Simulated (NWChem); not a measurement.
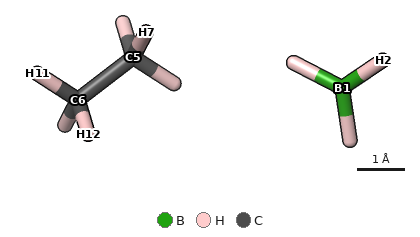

Fig. 1: The structure as given in the input (stick view, seen at a tilt; atoms are numbered from 1 in the order of the input).

**Single-point calculation of C₂H₉B**

The run: single-point calculation of C₂H₉B. Method and program: B97-D/6-31+G*, RKS, dispersion own D2 (NWChem 7.3.0).

### The input
```
start c2h9b
title "C2H9B"
memory stack 880 mb heap 220 mb global 1100 mb
charge 0

geometry units angstrom noautosym nocenter noautoz
  B     0.000030   -0.000030   -0.000050
  H     0.968320    0.396780    0.573850
  H    -0.290070   -1.156720    0.048050
  H    -0.678280    0.759980   -0.621850
  C    -3.717190    2.076790   -1.620380
  C    -5.201670    1.810510   -1.442760
  H    -3.344090    2.773990   -0.866270
  H    -3.133750    1.157010   -1.533880
  H    -3.504160    2.509350   -2.600900
  H    -5.574830    1.113400   -2.196860
  H    -5.785030    2.730330   -1.529150
  H    -5.414720    1.377820   -0.462350
end

basis spherical bse
  * library 6-31+G*
end

dft
  xc becke97-d
  grid fine
  convergence energy 1e-08
  maxiter 100
  mulliken
  print low
end

task dft energy
```

Command:
```bash
nwchem c2h9b.nw > c2h9b.out
```

### Log
```
Northwest Computational Chemistry Package (NWChem) 7.3.0
             --------------------------------------------------------

           Job information
           ---------------

    nwchem branch   = 7.3.0
    use scalapack   = T
    input           = c2h9b.nw
    prefix          = c2h9b.
    data base       = ./c2h9b.db
    status          = startup
    nproc           =        1

           Memory information
           ------------------

    heap     =     28835836 doubles =      220.0 Mbytes
    stack    =    115343361 doubles =      880.0 Mbytes
    global   =    144179200 doubles =     1100.0 Mbytes (distinct from heap & stack)
    total    =    288358397 doubles =     2200.0 Mbytes
    verify   = yes
    hardfail = no

           Directory information
           ---------------------

  0 permanent = .
  0 scratch   = .

                                NWChem Input Module
                                -------------------

                                       C2H9B
                                       -----

 Scaling coordinates for geometry "geometry" by  1.889725989
 (inverse scale =  0.529177249)

                             Geometry "geometry" -> ""
                             -------------------------

 Output coordinates in angstroms (scale by  1.889725989 to convert to a.u.)

  No.       Tag          Charge          X              Y              Z
 ---- ---------------- ---------- -------------- -------------- --------------
    1 B                    5.0000     0.00003000    -0.00003000    -0.00005000
    2 H                    1.0000     0.96832000     0.39678000     0.57385000
    3 H                    1.0000    -0.29007000    -1.15672000     0.04805000
    4 H                    1.0000    -0.67828000     0.75998000    -0.62185000
    5 C                    6.0000    -3.71719000     2.07679000    -1.62038000
    6 C                    6.0000    -5.20167000     1.81051000    -1.44276000
    7 H                    1.0000    -3.34409000     2.77399000    -0.86627000
    8 H                    1.0000    -3.13375000     1.15701000    -1.53388000
    9 H                    1.0000    -3.50416000     2.50935000    -2.60090000
   10 H                    1.0000    -5.57483000     1.11340000    -2.19686000
   11 H                    1.0000    -5.78503000     2.73033000    -1.52915000
   12 H                    1.0000    -5.41472000     1.37782000    -0.46235000

      Atomic Mass
      -----------

      B                 11.009310
      H                  1.007825
      C                 12.000000

 Effective nuclear repulsion energy (a.u.)      64.9172483927

            Nuclear Dipole moment (a.u.)
            ----------------------------
        X                 Y               Z
 ---------------- ---------------- ----------------
  -151.6875870074    66.1131786488   -52.0968164299

            XYZ format geometry
            -------------------
    12
 geometry
 B                     0.00003000    -0.00003000    -0.00005000
 H                     0.96832000     0.39678000     0.57385000
 H                    -0.29007000    -1.15672000     0.04805000
 H                    -0.67828000     0.75998000    -0.62185000
 C                    -3.71719000     2.07679000    -1.62038000
 C                    -5.20167000     1.81051000    -1.44276000
 H                    -3.34409000     2.77399000    -0.86627000
 H                    -3.13375000     1.15701000    -1.53388000
 H                    -3.50416000     2.50935000    -2.60090000
 H                    -5.57483000     1.11340000    -2.19686000
 H                    -5.78503000     2.73033000    -1.52915000
 H                    -5.41472000     1.37782000    -0.46235000

 ==============================================================================
                                internuclear distances
 ------------------------------------------------------------------------------
       center one      |      center two      | atomic units |  angstroms
 ------------------------------------------------------------------------------
    2 H                |   1 B                |     2.25536  |     1.19348
    3 H                |   1 B                |     2.25536  |     1.19348
    4 H                |   1 B                |     2.25532  |     1.19346
    6 C                |   5 C                |     2.86973  |     1.51860
    7 H                |   5 C                |     2.06489  |     1.09269
    8 H                |   5 C                |     2.06481  |     1.09265
    9 H                |   5 C                |     2.06483  |     1.09266
   10 H                |   6 C                |     2.06480  |     1.09265
   11 H                |   6 C                |     2.06477  |     1.09263
   12 H                |   6 C                |     2.06475  |     1.09262
 ------------------------------------------------------------------------------
                         number of included internuclear distances:         10
 ==============================================================================

 ==============================================================================
                                 internuclear angles
 ------------------------------------------------------------------------------
        center 1       |       center 2       |       center 3       |  degrees
 ------------------------------------------------------------------------------
    2 H                |   1 B                |   3 H                |   120.00
    2 H                |   1 B                |   4 H                |   119.99
    3 H                |   1 B                |   4 H                |   120.00
    6 C                |   5 C                |   7 H                |   111.40
    6 C                |   5 C                |   8 H                |   111.41
    6 C                |   5 C                |   9 H                |   111.41
    7 H                |   5 C                |   8 H                |   107.47
    7 H                |   5 C                |   9 H                |   107.47
    8 H                |   5 C                |   9 H                |   107.47
    5 C                |   6 C                |  10 H                |   111.41
    5 C                |   6 C                |  11 H                |   111.41
    5 C                |   6 C                |  12 H                |   111.41
   10 H                |   6 C                |  11 H                |   107.47
   10 H                |   6 C                |  12 H                |   107.46
   11 H                |   6 C                |  12 H                |   107.47
 ------------------------------------------------------------------------------
                            number of included internuclear angles:         15
 ==============================================================================

 Summary of "ao basis" -> "" (spherical)
 ------------------------------------------------------------------------------
       Tag                 Description            Shells   Functions and Types
 ---------------- ------------------------------  ------  ---------------------
 *                          6-31+G*                   on all atoms

                                 NWChem DFT Module
                                 -----------------

                                       C2H9B

                      Basis "ao basis" -> "ao basis" (spherical)
                      -----
  [basis functions not shown]

 Summary of "ao basis" -> "ao basis" (spherical)
 ------------------------------------------------------------------------------
       Tag                 Description            Shells   Functions and Types
 ---------------- ------------------------------  ------  ---------------------
 B                          6-31+G*                  8       18   4s3p1d
 H                          6-31+G*                  2        2   2s
 C                          6-31+G*                  8       18   4s3p1d

  Caching 1-el integrals
   Time after variat. SCF:      0.2

     ---------------------------------------------
      Total Density - Mulliken Population Analysis
     ---------------------------------------------

    Atom       Charge   Shell Charges
 -----------   ------   -------------------------------------------------------
    1 B    5     4.98   2.00  0.67  1.14  0.59  0.47  0.02  0.06  0.03
    2 H    1     1.01   0.50  0.50
    3 H    1     1.01   0.50  0.50
    4 H    1     1.01   0.50  0.51
    5 C    6     6.80   2.00  0.72  2.07  0.70  1.20  0.07  0.01  0.03
    6 C    6     6.82   2.00  0.72  2.07  0.70  1.19  0.09  0.01  0.03
    7 H    1     0.73   0.47  0.26
    8 H    1     0.73   0.47  0.26
    9 H    1     0.73   0.47  0.26
   10 H    1     0.73   0.47  0.26
   11 H    1     0.73   0.47  0.26
   12 H    1     0.73   0.47  0.26
   Time prior to 1st pass:      0.2

           Memory utilization after 1st SCF pass:
           Heap Space remaining (MW):        0.00                 997
          Stack Space remaining (MW):      115.34           115342660

   convergence    iter        energy       DeltaE   RMS-Dens  Diis-err    time
 ---------------- ----- ----------------- --------- --------- ---------  ------
 d= 0,ls=0.0,diis     1   -106.3357855957 -1.71D+02  6.65D-03  2.21D-01     1.8
 d= 0,ls=0.0,diis     2   -106.3615092330 -2.57D-02  2.81D-03  3.07D-02     2.9
 d= 0,ls=0.0,diis     3   -106.3641222123 -2.61D-03  1.26D-03  1.66D-02     4.3
 d= 0,ls=0.0,diis     4   -106.3664314501 -2.31D-03  2.71D-04  6.97D-04     5.7
 d= 0,ls=0.0,diis     5   -106.3665377479 -1.06D-04  2.82D-05  6.93D-06     7.1
  Resetting Diis
 d= 0,ls=0.0,diis     6   -106.3665388454 -1.10D-06  3.84D-06  9.03D-08     8.4
 d= 0,ls=0.0,diis     7   -106.3665388568 -1.14D-08  7.75D-07  1.31D-09     9.8
 d= 0,ls=0.0,diis     8   -106.3665388567  7.52D-11  3.96D-07  2.01D-09    11.2

         Total DFT energy =     -106.366538856717
      One electron energy =     -268.850199211682
           Coulomb energy =      115.743395168894
    Exchange-Corr. energy =      -18.170312871458
 Nuclear repulsion energy =       64.917248392671

    Dispersion correction =       -0.006670335142

 Numeric. integr. density =       25.999998529709

     Total iterative time =     11.0s

     ---------------------------------------------
      Total Density - Mulliken Population Analysis
     ---------------------------------------------

    Atom       Charge   Shell Charges
 -----------   ------   -------------------------------------------------------
    1 B    5     5.06   2.00  0.62  1.36  0.54  0.42  0.03  0.06  0.03
    2 H    1     0.98   0.53  0.45
    3 H    1     0.98   0.53  0.45
    4 H    1     0.98   0.53  0.44
    5 C    6     6.60   2.00  0.67  2.12  0.67  1.00  0.07  0.03  0.03
    6 C    6     6.62   2.00  0.67  2.12  0.67  1.00  0.10  0.03  0.03
    7 H    1     0.80   0.54  0.26
    8 H    1     0.79   0.54  0.26
    9 H    1     0.80   0.54  0.26
   10 H    1     0.80   0.54  0.26
   11 H    1     0.80   0.54  0.26
   12 H    1     0.80   0.54  0.26

     -------------------------------------------
      Total Density - Lowdin Population Analysis
     -------------------------------------------

    Atom       Charge   Shell Charges
 -----------   ------   -------------------------------------------------------
    1 B    5     5.23   1.99  0.52  1.20  0.45  0.80  0.10  0.12  0.05
    2 H    1     0.93   0.49  0.44
    3 H    1     0.92   0.49  0.44
    4 H    1     0.92   0.49  0.43
    5 C    6     6.54   1.99  0.55  1.91  0.41  1.34  0.09  0.19  0.07
    6 C    6     6.53   1.99  0.55  1.91  0.41  1.34  0.09  0.18  0.07
    7 H    1     0.82   0.50  0.33
    8 H    1     0.82   0.50  0.32
    9 H    1     0.82   0.50  0.33
   10 H    1     0.82   0.50  0.33
   11 H    1     0.82   0.50  0.33
   12 H    1     0.82   0.50  0.33

 Task  times  cpu:       11.1s     wall:       11.1s
 Total times  cpu:       11.2s     wall:       11.2s
```

### Key numbers

- outcome: converged
- total energy: −106.366539 hartree
- dispersion energy: −0.006670 hartree
- hardware: 1 thread of Intel Xeon (Sapphire Rapids), 16 GiB of memory available, shared host
- wall time: 12 s
- peak memory: 0.11 GiB
